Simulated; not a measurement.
# Infrared lines of PbO₂

PbO₂ (space group P3̄m1, No. 164), a = 3.355 Å and c = 4.312 Å. Zone-centre modes computed with LDA by linear response, at the computed lattice constants. Each line is drawn with a width of 8 cm⁻¹, chosen for the plot; the lines are those of transverse modes, and the longitudinal ones of polar modes lie higher.

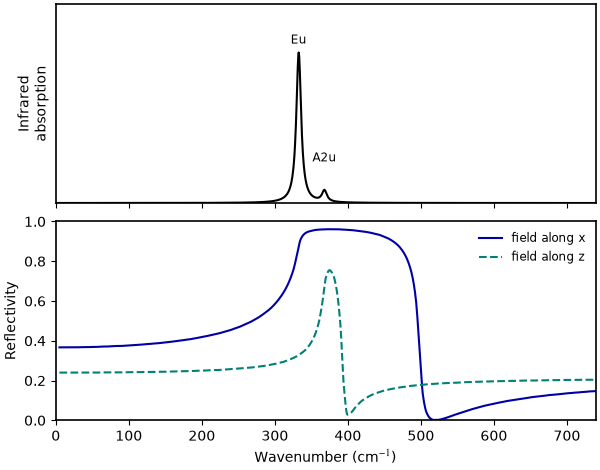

Of the 9 modes at the zone centre three are acoustic. The other 6 lie at four frequencies. In the infrared spectrum the Eu mode at 332.7 cm⁻¹ stands out. With the field along x more than 80 % of the light is reflected from about 330 to 480 cm⁻¹: the reststrahlen band. The reflectivity treats each mode as an oscillator whose damping is assumed to be 2 % of its frequency.

The structure was drawn up for calculations; no measured crystal of this kind stands behind it.

The run (DFPT phonons, LDA, PbO2, 3 atoms, k-mesh 12×12×8, cutoff 420 eV) took 7.6 min on 2 threads of Arm Neoverse V2, shared host.
